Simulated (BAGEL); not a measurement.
# GeBrCl (SMILES [Cl][Ge][Br]): B3LYP/def2-SVPD (density fitting with qzvpp-jkfit)

What is the energy change on altering one bond length of GeBrCl at B3LYP/def2-SVPD (density fitting with qzvpp-jkfit)? 

The calculation is run with BAGEL 1.2.2.

**1. The structure to begin with**

The species is GeBrCl (3 atoms), meant as a singlet with charge 0. As SMILES, `[Cl][Ge][Br]`. The shape is that of a PBE0-D4/def2-TZVP optimisation.

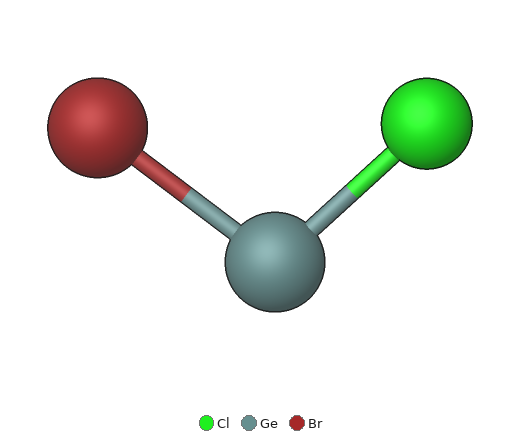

The structure, seen from a chosen angle (chlorine green, germanium teal, bromine red).

**2. The energy at B3LYP/def2-SVPD (density fitting with qzvpp-jkfit)**

Contents of calc.json:

```json
{ "bagel" : [

{
  "title" : "molecule",
  "basis" : "def2-svpd.json",
  "df_basis" : "qzvpp-jkfit",
  "angstrom" : "true",
  "geometry" : [
    { "atom" : "Cl", "xyz" : [    0.416900,    1.650900,    0.399000 ] },
    { "atom" : "Ge", "xyz" : [   -0.850800,    0.093400,   -0.452200 ] },
    { "atom" : "Br", "xyz" : [    0.423000,   -1.809000,    0.040000 ] }
  ]
},
{
  "title" : "ks",
  "xc_func" : "b3lyp"
},
{
  "title" : "print",
  "file" : "orbitals.molden",
  "orbitals" : "true"
}

]}
```

The basis set def2-SVPD is read from a file made from the Basis Set Exchange's data (not shown).

The run is started by

```console
BAGEL_NUM_THREADS=1 BAGEL calc.json > calc.out
```

Standard output:

```text
* using 1 threads per process

  ===============================================================
  ===============================================================

  *** Geometry ***

  { "atom" : "Cl", "xyz" : [      0.787827,      3.119749,      0.754001 ] },
  { "atom" : "Ge", "xyz" : [     -1.607779,      0.176500,     -0.854534 ] },
  { "atom" : "Br", "xyz" : [      0.799354,     -3.418515,      0.075589 ] },

  Number of auxiliary basis functions:      660

  Since a DF basis is specified, we compute 2- and 3-index integrals:
    o Being stored without compression. Storage requirement is 0.059 GB

  Number of basis functions:      106
  Number of electrons      :       84

    * METHOD: MOLECULE                             0.53

  *** Kohn-Sham DFT ***

    * Removing 4121 points whose weight is below 1.00e-10
    * Grid points: 40597

  === Nuclear Repulsion ===
   475.5870900457

       - DIIS with orbital gradients will be used.

  === KS iteration (b3lyp / def2-svpd.json) ===
      0      -5008.68453518          0.12892225           0.51
      1      -4542.69216169          0.20044619           0.49
      2      -4809.21595255          0.12072154           0.48
      3      -5070.04797392          0.11816379           0.48
      4      -5100.71188590          0.06843277           0.48
      5      -5084.49455252          0.18408491           0.49
      6      -5088.55596386          0.14929727           0.51
      7      -5030.05048394          0.20741534           0.49
      8      -5099.03506356          0.09651239           0.49
      9      -5110.17617025          0.02398188           0.49
     10      -5107.50761466          0.05384337           0.49
     11      -5110.76822373          0.00903350           0.50
     12      -5110.80600870          0.00480411           0.49
     13      -5110.82849146          0.00067262           0.49
     14      -5110.82883771          0.00035363           0.49
     15      -5110.82892433          0.00009309           0.51
     16      -5110.82893046          0.00001293           0.50
     17      -5110.82893059          0.00000296           0.49
     18      -5110.82893059          0.00000205           0.49
     19      -5110.82893060          0.00000094           0.47
     20      -5110.82893060          0.00000020           0.50
     21      -5110.82893060          0.00000007           0.50
     22      -5110.82893060          0.00000003           0.49
     23      -5110.82893060          0.00000001           0.49
    * SCF iteration converged.

    * Permanent dipole moment:
           (    0.675690,    -0.038996,     0.362671) a.u.

    * METHOD: KS                                  12.01

    * METHOD: PRINT                                0.03

  ===============================================================
```

Run time: 13 s. Hardware: 1 thread of Arm Neoverse V1, shared host; peak memory 0.34 GiB.

**3. The distorted shape**

Contents of dft.json:

```json
{ "bagel": [

{
  "title": "molecule",
  "basis": "def2-svpd.json",
  "df_basis": "qzvpp-jkfit",
  "angstrom": true,
  "geometry": [
    { "atom": "Cl", "xyz": [    0.034771,    2.221604,    0.251344 ] },
    { "atom": "Ge", "xyz": [   -1.232929,    0.664104,   -0.599856 ] },
    { "atom": "Br", "xyz": [    0.423000,   -1.809000,    0.040000 ] }
  ]
},
{
  "title": "ks",
  "xc_func": "b3lyp",
  "charge": 0
},
{
  "title": "print",
  "file": "orbitals.molden",
  "orbitals": true
}

]}
```

The basis set def2-SVPD is read from a file made from the Basis Set Exchange's data (not shown).

The run is started by

```console
BAGEL_NUM_THREADS=1 BAGEL dft.json > dft.out
```

Standard output:

```text
* using 1 threads per process

  ===============================================================
  ===============================================================

  *** Geometry ***

  { "atom" : "Cl", "xyz" : [      0.065708,      4.198223,      0.474971 ] },
  { "atom" : "Ge", "xyz" : [     -2.329898,      1.254975,     -1.133564 ] },
  { "atom" : "Br", "xyz" : [      0.799354,     -3.418515,      0.075589 ] },

  Number of auxiliary basis functions:      660

  Since a DF basis is specified, we compute 2- and 3-index integrals:
    o Being stored without compression. Storage requirement is 0.059 GB

  Number of basis functions:      106
  Number of electrons      :       84

    * METHOD: MOLECULE                             0.51

  *** Kohn-Sham DFT ***

    * Removing 3651 points whose weight is below 1.00e-10
    * Grid points: 41067

  === Nuclear Repulsion ===
   404.3185422294

       - DIIS with orbital gradients will be used.

  === KS iteration (b3lyp / def2-svpd.json) ===
      0      -5007.23645253          0.12917687           0.52
      1      -4570.58915942          0.25659203           0.52
      2      -4797.65227987          0.09509473           0.50
      3      -4710.42914214          0.13239375           0.49
      4      -5064.32136356          0.13850799           0.50
      5      -5089.94136556          0.06625297           0.51
      6      -5102.02070323          0.07621632           0.49
      7      -5094.51350011          0.12013436           0.51
      8      -4945.10526366          0.14775420           0.51
      9      -5083.65774427          0.11434035           0.50
     10      -5102.44463675          0.07359985           0.52
     11      -5102.91303561          0.05366544           0.50
     12      -5110.08773447          0.02206379           0.50
     13      -5109.79752800          0.03487087           0.50
     14      -5110.73156702          0.00778841           0.52
     15      -5110.78923936          0.00181031           0.52
     16      -5110.79179931          0.00065236           0.51
     17      -5110.79211153          0.00009770           0.51
     18      -5110.79211892          0.00005221           0.50
     19      -5110.79212100          0.00000732           0.52
     20      -5110.79212105          0.00000242           0.51
     21      -5110.79212106          0.00000100           0.52
     22      -5110.79212106          0.00000058           0.51
     23      -5110.79212106          0.00000011           0.52
     24      -5110.79212106          0.00000006           0.51
     25      -5110.79212106          0.00000002           0.51
     26      -5110.79212106          0.00000001           0.51
     27      -5110.79212106          0.00000000           0.53
    * SCF iteration converged.

    * Permanent dipole moment:
           (    1.395568,    -1.434638,     0.607286) a.u.

    * METHOD: KS                                  14.46

    * METHOD: PRINT                                0.03

  ===============================================================
```

Run time: 15 s. Hardware: 1 thread of Arm Neoverse V1, shared host; peak memory 0.34 GiB.

**4. Results**

At B3LYP/def2-SVPD (density fitting with qzvpp-jkfit):

| quantity | value |
| --- | --- |
| first shape: total energy | -5110.82893 Eh |
| first shape: dipole moment | 1.95 D |
| first shape: HOMO energy | -7.84 eV |
| first shape: LUMO energy | -3.43 eV |
| first shape: HOMO–LUMO gap | 4.41 eV |
| distorted shape: total energy | -5110.79212 Eh |
| distorted shape: dipole moment | 5.32 D |
| distorted shape: HOMO energy | -7.08 eV |
| distorted shape: LUMO energy | -4.36 eV |
| distorted shape: HOMO–LUMO gap | 2.72 eV |
| energy change with the Ge2–Br3 bond stretched from 2.342 to 3.044 Å | 1.002 eV |

With the Ge2–Br3 bond stretched from 2.342 to 3.044 Å the energy rises by 1.00 eV (97 kJ/mol). The first shape isn't relaxed at this level, so the change isn't measured from a minimum.
